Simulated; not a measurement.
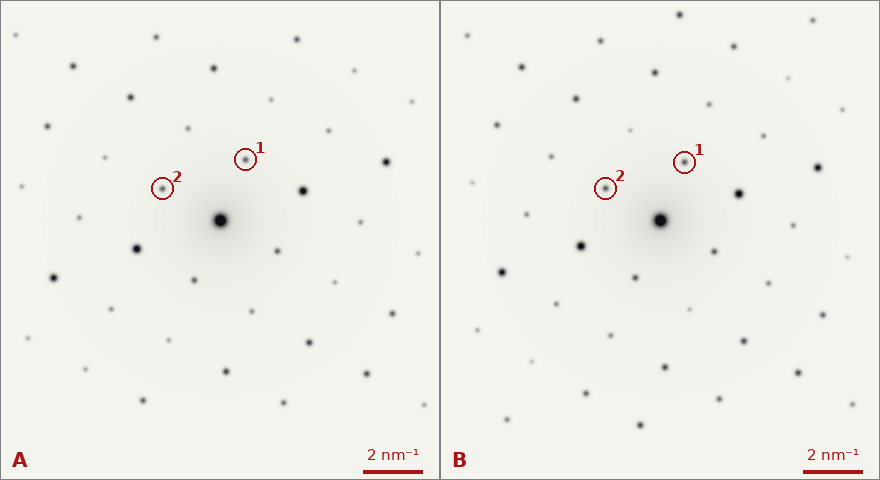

Kinematic electron diffraction patterns (120 kV, B = 0.5 Å², same scale) along [001] of the run's own cell, for the start and the end of one relaxation of Cs2ClF4 with the program, DFT, PAW plane waves, pbesol. k mesh 6×6×6. The start is a generated model structure, and the relaxation ends in the nearest stationary point of its symmetry, not necessarily the ground state. Spot 1 is -1 0 0 and spot 2 is 0 -1 0 in both.

Start structure:

```yaml
crystal:
  lattice:
    - [0.00000, 4.67042, 0.00000]
    - [4.67042, 0.00000, 0.00000]
    - [2.33521, 2.33521, -7.23451]
  atoms:
    - { symbol: F, position: [0.15000, 0.15000, 0.70000] }
    - { symbol: F, position: [0.85000, 0.85000, 0.30000] }
    - { symbol: Cs, position: [0.36000, 0.36000, 0.28000] }
    - { symbol: Cs, position: [0.64000, 0.64000, 0.72000] }
    - { symbol: F, position: [0.50000, 0.00000, 0.00000] }
    - { symbol: F, position: [0.00000, 0.50000, 0.00000] }
    - { symbol: Cl, position: [0.00000, 0.00000, 0.00000] }
```

Which pattern belongs to the start structure, and which to the relaxed one?

A is the start: its cell gives d(1) = 4.445 Å, d(2) = 4.445 Å and an angle of 84.6°. B is the relaxed structure, with d(1) = 4.626 Å (+4.1 %), d(2) = 4.626 Å (+4.1 %) and 82.8°.

Summarise the relaxation behind the change.

The volume changed by +1.5 % to 22.87 Å³ an atom; with the mean shift removed, the atoms moved by up to 0.12 Å relative to the cell; the space group stayed I4/mmm (No. 139); the free energy fell by 110 meV an atom. Relaxed cell: a = 4.944 Å, b = 4.944 Å, c = 7.425 Å, α = 70.55°, β = 70.55°, γ = 90.00°.

Cost: the run behind this (7 atoms in its input) needed 3.5 min on 2 threads of Arm Neoverse N1, with a peak memory of 0.51 GiB. Launch command: `dft run input.yaml --threads 2 --pin off --max-ram 2560MiB --backend cpu --events-out ev --progress --plain --runs-dir out`. The host was shared, so the time is rough. The program was a development build.
